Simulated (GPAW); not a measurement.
## OH/Ni(100): work function by functional and basis

How far do functional and basis move the work function of OH/Ni(100)?

Calculated with GPAW 26.7.0; GPAW, PAW setups; slab in vacuum, relaxation, in the first sound run; inputs show where later runs differ.

## (1) Starting point

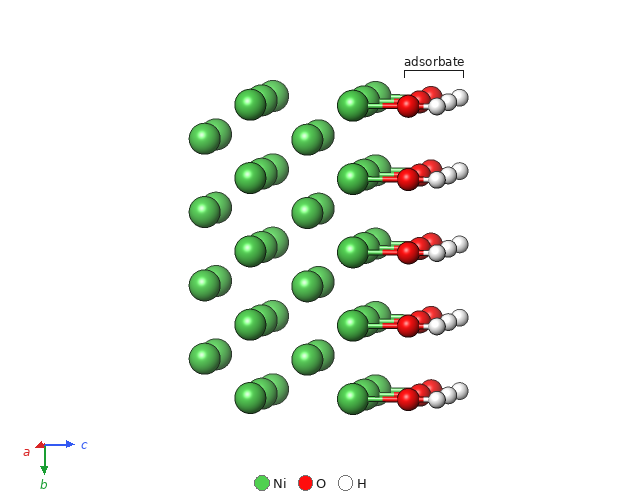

The cell as given, from the side, with the c axis across the page (nickel green, oxygen red, hydrogen white). 2×4×1 cells are drawn. Some periodic images of atoms are drawn too.

The cell holds 6 atoms: 4 Ni, 1 O and 1 H. Its edges and angles: a = 2.489 Å, b = 2.489 Å, c = 24.160 Å, α = 90.0°, β = 90.0°, γ = 90.0°. Vacuum lies along c.

As a file:

```
Ni O H
1.0
     2.48902    0.00000    0.00000
     0.00000    2.48902    0.00000
     0.00000    0.00000   24.16000
Ni O H
4 1 1
Direct
  0.50000 0.50000 0.33113
  0.00000 0.00000 0.40397
  0.50000 0.50000 0.47682
  0.00000 0.00000 0.54967
  0.00000 0.00000 0.62831
  0.00000 0.00000 0.66887
```

## (2) Relaxing the atoms

Forces are removed first; all later runs use this geometry. The lowest 3 atoms are held at bulk positions and keep their forces.

Input file run.py:

```python
import json
import numpy as np
from ase import Atoms
from ase.constraints import FixAtoms
from ase.optimize import BFGS
from gpaw import GPAW, PW

slab = Atoms(
    ['Ni', 'Ni', 'Ni', 'Ni', 'O', 'H'],
    positions=[
        [1.24451, 1.24451, 8.00000],
        [0.00000, 0.00000, 9.76000],
        [1.24451, 1.24451, 11.52000],
        [0.00000, 0.00000, 13.28000],
        [0.00000, 0.00000, 15.18000],
        [0.00000, 0.00000, 16.16000]],
    cell=[[2.48902, 0.0, 0.0], [0.0, 2.48902, 0.0], [0.0, 0.0, 24.16]],
    pbc=[True, True, False],
    magmoms=[0.7, 0.7, 0.7, 0.7, 0.0, 0.0])

slab.calc = GPAW(mode=PW(500), xc='PBE', kpts={'size': (13, 13, 1), 'gamma': True},
                 occupations={'name': 'fermi-dirac', 'width': 0.1}, nbands='160%',
                 convergence={'density': 1e-05}, maxiter=200,
                 poissonsolver={'dipolelayer': 'xy'},
                 symmetry={'tolerance': 1e-3, 'extra_ids': [1, 1, 1, 0, 0, 0]}, txt='slab.txt')
result = {}
slab.set_constraint(FixAtoms([0, 1, 2]))
path = []
opt = BFGS(slab, maxstep=0.2)
opt.attach(lambda: path.append((slab.get_potential_energy(), slab.positions.tolist(), slab.get_forces().tolist())))
result['relaxed'] = bool(opt.run(fmax=0.03, steps=40))
result['path'] = path
energy = slab.get_potential_energy()
fermi = slab.calc.get_fermi_level()
v = slab.calc.get_electrostatic_potential().mean((0, 1)) - fermi
n = slab.calc.get_pseudo_density().mean((0, 1))
L = slab.cell[2, 2]
z = np.arange(len(v)) * L / len(v)
low, high = slab.positions[:, 2].min(), slab.positions[:, 2].max()
below, above = np.interp([low - 5.8, high + 5.8], z, v)
slopes = [np.interp(x, z, np.gradient(v, z)) for x in (low - 5.8, high + 5.8)]
eps = np.array([[slab.calc.get_eigenvalues(k, s) for k in range(len(slab.calc.get_ibz_k_points()))]
                for s in range(slab.calc.get_number_of_spins())]) - fermi
top, bottom = eps[eps < 0].max(), eps[eps > 0].min()
dipole = slab.get_dipole_moment()[2]
print(f'energy {energy:.4f} eV, Fermi level {fermi:.4f} eV, dipole {dipole:.5f} e A')
print(f'potential 5.8 A off the faces, from the Fermi level: lower {below:.4f} eV, upper {above:.4f} eV')
print(f'slope of the potential there: lower {slopes[0]:.5f}, upper {slopes[1]:.5f} eV/A')
print(f'nearest levels on the mesh: {top:.4f} and {bottom:.4f} eV')
print('magnetic moment', round(slab.get_magnetic_moment(), 3))
result.update(energy=energy, fermi=fermi, dipole=dipole, below=below, above=above, slopes=slopes, edges=[top, bottom],
              z=z.tolist(), v=v.tolist(), n=n.tolist(), positions=slab.positions.tolist(),
              forces=slab.get_forces(apply_constraint=False).tolist(), moments=slab.get_magnetic_moments().tolist())
json.dump(result, open('result.json', 'w'))
```

Launch:

```console
OMP_NUM_THREADS=1 OPENBLAS_NUM_THREADS=1 python run.py
```

Output:

```text
Step          Energy          fmax
BFGS:    0      -36.481482        1.033443
BFGS:    1      -36.501850        0.839298
BFGS:    2      -36.532367        0.614017
BFGS:    3      -36.538928        0.309882
BFGS:    4      -36.539975        0.138286
BFGS:    5      -36.541044        0.176999
BFGS:    6      -36.543837        0.301256
BFGS:    7      -36.548123        0.374466
BFGS:    8      -36.551778        0.292950
BFGS:    9      -36.553232        0.043735
BFGS:   10      -36.553276        0.001196
energy -36.4382 eV, Fermi level 0.4199 eV, dipole 0.08664 e A
potential 5.8 A off the faces, from the Fermi level: lower 4.9681 eV, upper 2.4120 eV
slope of the potential there: lower -0.00128, upper 0.00011 eV/A
nearest levels on the mesh: -0.0124 and 0.0019 eV
magnetic moment 3.355
```

It took 1.8 h on 1 thread of Arm Neoverse V1, shared host; peak memory 0.43 GiB.

Step by step:

```csv
step,energy less that of the first step (eV),largest force (eV/Å)
1,0.0000,1.0334
2,-0.0207,0.8393
3,-0.0528,0.6140
4,-0.0588,0.3099
5,-0.0599,0.1383
6,-0.0611,0.1770
7,-0.0641,0.3013
8,-0.0686,0.3745
9,-0.0723,0.2929
10,-0.0736,0.0437
11,-0.0736,0.0012
```

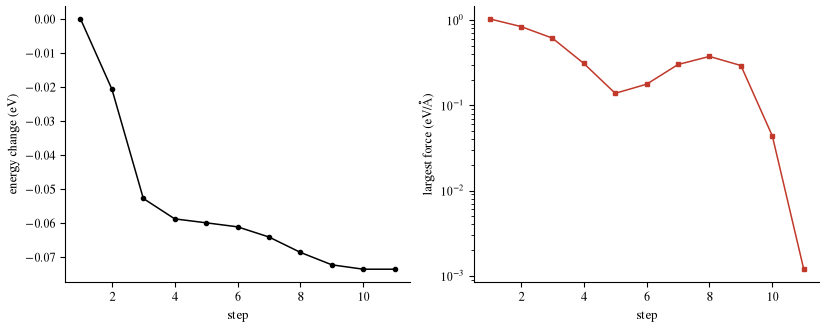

Energy and largest force along the relaxation.

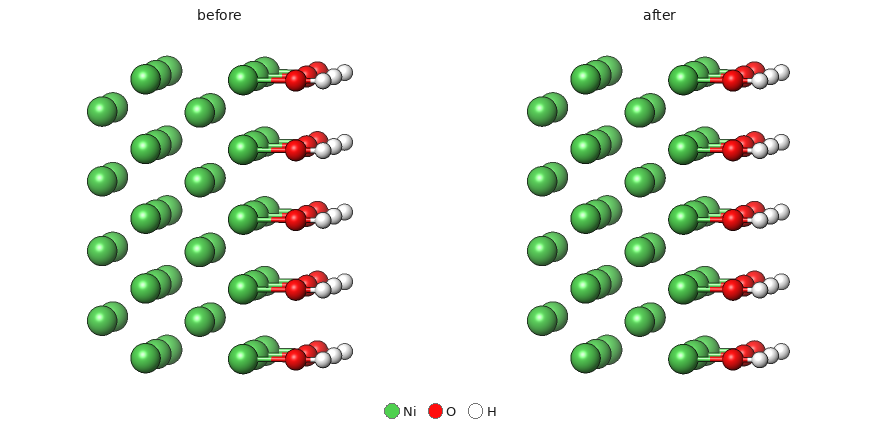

The structure before and after the relaxation, drawn at the same scale.

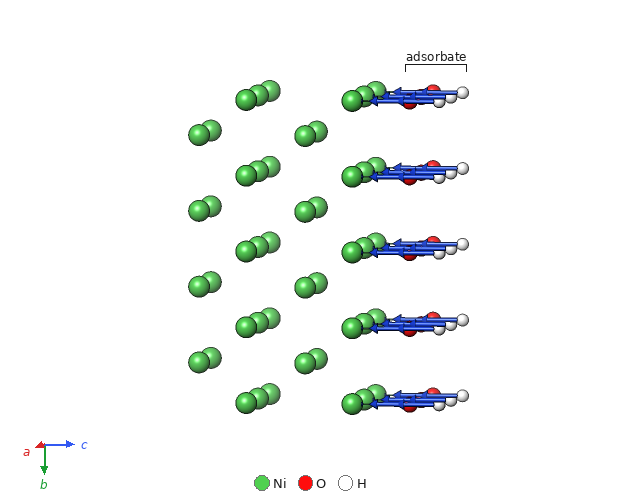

Displacements in the relaxation, exaggerated; the longest in the cell stands for 0.12 Å. 2×4×1 cells are drawn. Some periodic images of atoms are drawn too.

The atoms that moved most (Å):

| atom | dx | dy | dz | length |
| --- | --- | --- | --- | --- |
| H6 | 0.000 | 0.000 | -0.115 | 0.115 |
| O5 | 0.000 | 0.000 | -0.102 | 0.102 |
| Ni4 | 0.000 | 0.000 | 0.007 | 0.007 |

Final coordinates:

```cif
data_structure
_symmetry_space_group_name_H-M 'P 1'
_symmetry_Int_Tables_number 1
_cell_length_a 2.4890
_cell_length_b 2.4890
_cell_length_c 24.1600
_cell_angle_alpha 90.000
_cell_angle_beta 90.000
_cell_angle_gamma 90.000
_cell_volume 149.68
loop_
_atom_site_label
_atom_site_type_symbol
_atom_site_fract_x
_atom_site_fract_y
_atom_site_fract_z
_atom_site_occupancy
Ni1 Ni 0.50000 0.50000 0.33113 1
Ni2 Ni 0.00000 0.00000 0.40397 1
Ni3 Ni 0.50000 0.50000 0.47682 1
Ni4 Ni 0.00000 0.00000 0.54996 1
O5 O 0.00000 0.00000 0.62409 1
H6 H 0.00000 0.00000 0.66411 1
```

Numbers from this step:

```
dipole along the normal                    : 0.08664 e·Å
levels nearest the Fermi level on the mesh : -0.01244, 0.001913 eV from the Fermi level
upper work function                        : 2.412 eV
lower work function                        : 4.968 eV
site moments                               : 0.7768, 0.6919, 0.6649, 0.9479, 0.2864, 0.003408 μB
sum of the site moments                    : 3.371 μB
```

The electrostatic potential energy of an electron (without an applied field's), less the Fermi level, planar mean oscillates, so the rows of the table below give means over windows of 2 Å about each position, cut where the curve ends. Its maxima inside the range that stand out by 2 % of the span (Å: eV): 0.5: 4.97, 8.9: -2.11, 10.6: -2.24, 12.4: -2.22, 14.4: 2.37, 15.8: 1.36. Its minima: 8.0: -15.7, 9.8: -15.9, 11.5: -15.9, 13.3: -15.9, 15.1: -10.2, 16.0: -0.353.

Electrostatic potential energy of an electron (without an applied field's), less the Fermi level, planar mean against z; means over each step:

```csv
z (Å),"electrostatic potential energy of an electron (without an applied field's), less the Fermi level, planar mean (eV)"
0,4.73
2,4.97
4,4.96
6,4.35
8,-7.13
10,-8.03
12,-8.58
14,-5.86
16,-0.827
18,2.36
20,2.41
22,2.41
24,2.54
```

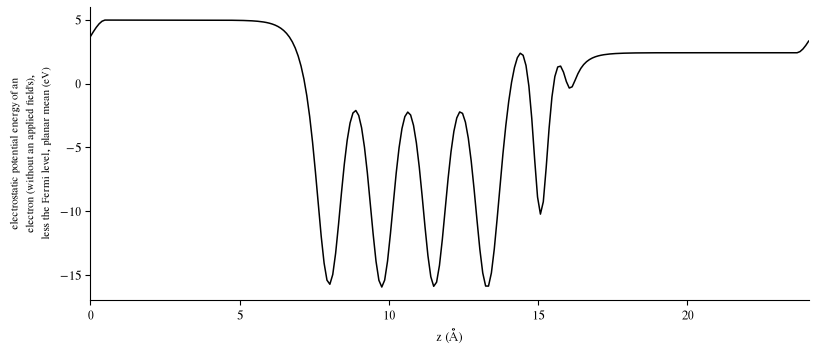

Electrostatic potential energy of an electron (without an applied field's), less the Fermi level, planar mean, plotted against z.

The pseudo valence density, planar mean oscillates, so the rows of the table below give means over windows of 1.74 Å about each position, cut where the curve ends. Its maxima inside the range that stand out by 2 % of the span (Å: e/Å³): 7.9: 3.21, 9.7: 3.15, 11.6: 3.22, 13.3: 3.30, 15.1: 1.14. Its minima: 8.9: 0.370, 10.6: 0.369, 12.4: 0.368, 14.1: 0.241.

Table of pseudo valence density, planar mean by z; means over each step:

```
z (Å)  pseudo valence density, planar mean (e/Å³)
 4.35                                      2.7e-4
 6.09                                      0.0233
 7.83                                        1.42
 9.57                                        1.48
11.31                                        1.48
13.05                                        1.46
14.79                                       0.624
16.53                                       0.105
18.27                                      7.1e-4
20.01                                      1.8e-5
```

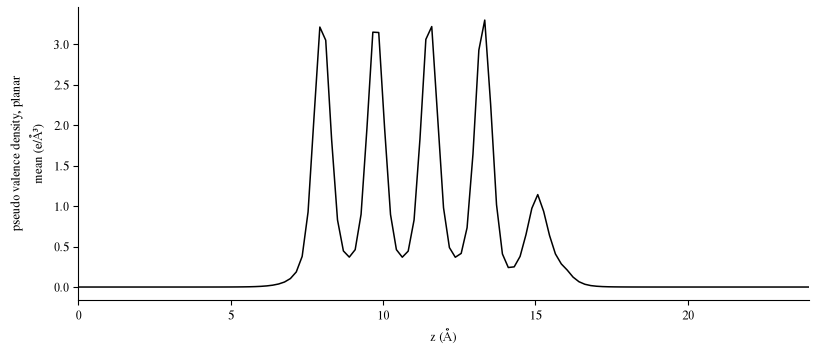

Pseudo valence density, planar mean against z.

Site moment by atom:

```csv
atom,site moment (μB)
Ni1,0.777
Ni2,0.692
Ni3,0.665
Ni4,0.948
O5,0.286
H6,0.003
```

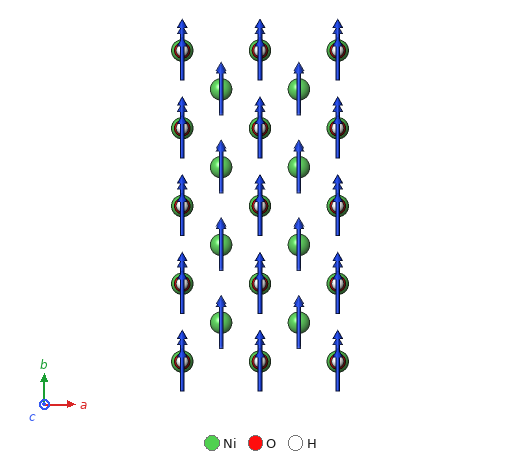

Site moment as arrows, the longest 0.948 μB. Up and down stand for the sign. Arrows give size and sign along the axis of quantisation, drawn up and down the page. Each arrow also spans its atom, so small moments look longer than they are. 2×4×1 cells are drawn. Some periodic images of atoms are drawn too.

The relaxation lowered the energy of the cell by 0.0736 eV (energies extrapolated to zero smearing; the optimiser's log prints free energies). The largest force left on a free atom is 0.0012 eV/Å.

## (3) Plane waves, PBE

With the geometry fixed, the planar mean of the potential gives the vacuum level on each side.

This step: GPAW, PAW setups; slab in vacuum (GPAW 26.7.0).

run.py, as its differences from that of step 2:

```diff
@@ -3,4 +3,2 @@
 from ase import Atoms
-from ase.constraints import FixAtoms
-from ase.optimize import BFGS
 from gpaw import GPAW, PW
@@ -13,5 +11,5 @@
         [1.24451, 1.24451, 11.52000],
-        [0.00000, 0.00000, 13.28000],
-        [0.00000, 0.00000, 15.18000],
-        [0.00000, 0.00000, 16.16000]],
+        [-0.00000, 0.00000, 13.28713],
+        [-0.00000, 0.00000, 15.07796],
+        [-0.00000, -0.00000, 16.04494]],
     cell=[[2.48902, 0.0, 0.0], [0.0, 2.48902, 0.0], [0.0, 0.0, 24.16]],
@@ -24,10 +22,4 @@
                  poissonsolver={'dipolelayer': 'xy'},
-                 symmetry={'tolerance': 1e-3, 'extra_ids': [1, 1, 1, 0, 0, 0]}, txt='slab.txt')
+                 symmetry={'tolerance': 1e-3}, txt='slab.txt')
 result = {}
-slab.set_constraint(FixAtoms([0, 1, 2]))
-path = []
-opt = BFGS(slab, maxstep=0.2)
-opt.attach(lambda: path.append((slab.get_potential_energy(), slab.positions.tolist(), slab.get_forces().tolist())))
-result['relaxed'] = bool(opt.run(fmax=0.03, steps=40))
-result['path'] = path
 energy = slab.get_potential_energy()
```

Output:

```text
energy -36.4382 eV, Fermi level 0.4200 eV, dipole 0.08669 e A
potential 5.8 A off the faces, from the Fermi level: lower 4.9682 eV, upper 2.4117 eV
slope of the potential there: lower -0.00129, upper 0.00011 eV/A
nearest levels on the mesh: -0.0124 and 0.0019 eV
magnetic moment 3.355
```

The job ended after 15 min (1 thread; peak memory 0.43 GiB).

Numbers from this step:

| Quantity | Value |
| --- | --- |
| dipole along the normal | 0.08669 e·Å |
| levels nearest the Fermi level on the mesh | -0.01235, 0.001892 eV from the Fermi level |
| site moments | 0.7768, 0.6919, 0.6649, 0.9479, 0.2865, 0.003404 μB |

The electrostatic potential energy of an electron (without an applied field's), less the Fermi level, planar mean oscillates, so the rows of the table below give means over windows of 2 Å about each position, cut where the curve ends. Its maxima inside the range that stand out by 2 % of the span (Å: eV): 0.5: 4.97, 8.9: -2.11, 10.6: -2.24, 12.4: -2.22, 14.4: 2.37, 15.8: 1.36. Its minima: 8.0: -15.7, 9.8: -15.9, 11.5: -15.9, 13.3: -15.9, 15.1: -10.2, 16.0: -0.354.

Electrostatic potential energy of an electron (without an applied field's), less the Fermi level, planar mean against z; means over each step:

| z (Å) | electrostatic potential energy of an electron (without an applied field's), less the Fermi level, planar mean (eV) |
| --- | --- |
| 0 | 4.73 |
| 2 | 4.97 |
| 4 | 4.96 |
| 6 | 4.35 |
| 8 | -7.13 |
| 10 | -8.03 |
| 12 | -8.58 |
| 14 | -5.86 |
| 16 | -0.827 |
| 18 | 2.36 |
| 20 | 2.41 |
| 22 | 2.41 |
| 24 | 2.54 |

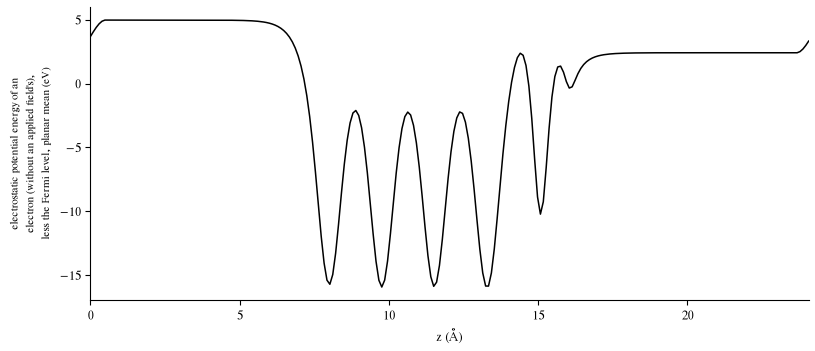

Electrostatic potential energy of an electron (without an applied field's), less the Fermi level, planar mean against z.

The pseudo valence density, planar mean oscillates, so the rows of the table below give means over windows of 1.74 Å about each position, cut where the curve ends. Its maxima inside the range that stand out by 2 % of the span (Å: e/Å³): 7.9: 3.21, 9.7: 3.15, 11.6: 3.22, 13.3: 3.30, 15.1: 1.14. Its minima: 8.9: 0.370, 10.6: 0.369, 12.4: 0.368, 14.1: 0.241.

Pseudo valence density, planar mean against z; means over each step:

(Unchanged from step 2.)

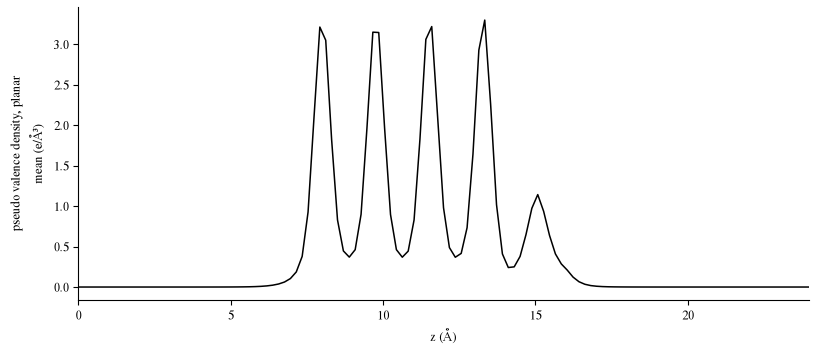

Pseudo valence density, planar mean against z.

Force by atom:

| atom | x (eV/Å) | y (eV/Å) | z (eV/Å) | size |
| --- | --- | --- | --- | --- |
| Ni1 | 0.000 | 0.000 | 0.254 | 0.254 |
| Ni2 | 0.000 | 0.000 | -0.396 | 0.396 |
| Ni3 | 0.000 | 0.000 | 0.112 | 0.112 |
| Ni4 | 0.000 | 0.000 | -0.001 | 0.001 |
| O5 | 0.000 | 0.000 | 0.001 | 0.001 |
| H6 | 0.000 | 0.000 | -0.001 | 0.001 |

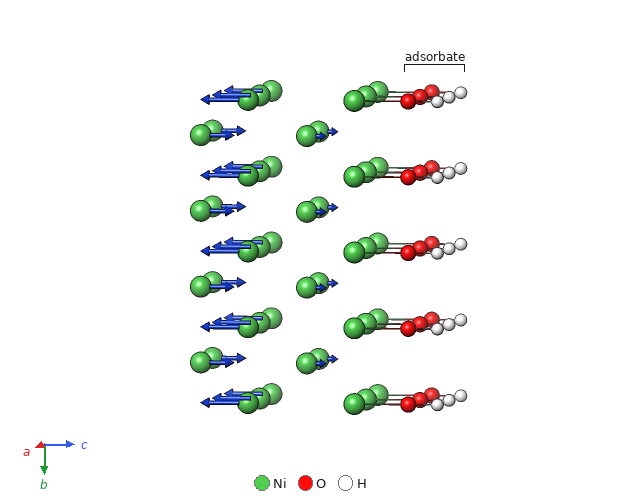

Force as arrows, the longest 0.396 eV/Å. 2×4×1 cells are drawn. Some periodic images of atoms are drawn too.

The potential is flat to 0.001 eV/Å where it is read, so the vacuum is wide enough.

## (4) Self-consistent run

The same geometry under vdW-DF2, to see how far the functional moves the levels against the vacuum (the van der Waals functionals take revPBE setups).

run.py, as its differences from that of step 3:

```diff
@@ -18,3 +18,3 @@
 
-slab.calc = GPAW(mode=PW(500), xc='PBE', kpts={'size': (13, 13, 1), 'gamma': True},
+slab.calc = GPAW(mode=PW(500), xc='vdW-DF2', kpts={'size': (13, 13, 1), 'gamma': True},
                  occupations={'name': 'fermi-dirac', 'width': 0.1}, nbands='160%',
```

Output:

```text
gpaw.KohnShamConvergenceError
```

Elapsed: 72 min, on 1 thread; peak memory 0.57 GiB.

The run stopped without converging, so none of its numbers is a property of the system.

[end of part 1 of 3]

[Logs are printed without paths, hosts, clocks, repeated set-up lines and the standing remarks that a program may print on its own settings, such as how far it seeks lower states.]

[Hosts, paths, dates, database ids (printed as entryN), source tags and the programs' standing remarks are cut or masked in the printed files.]
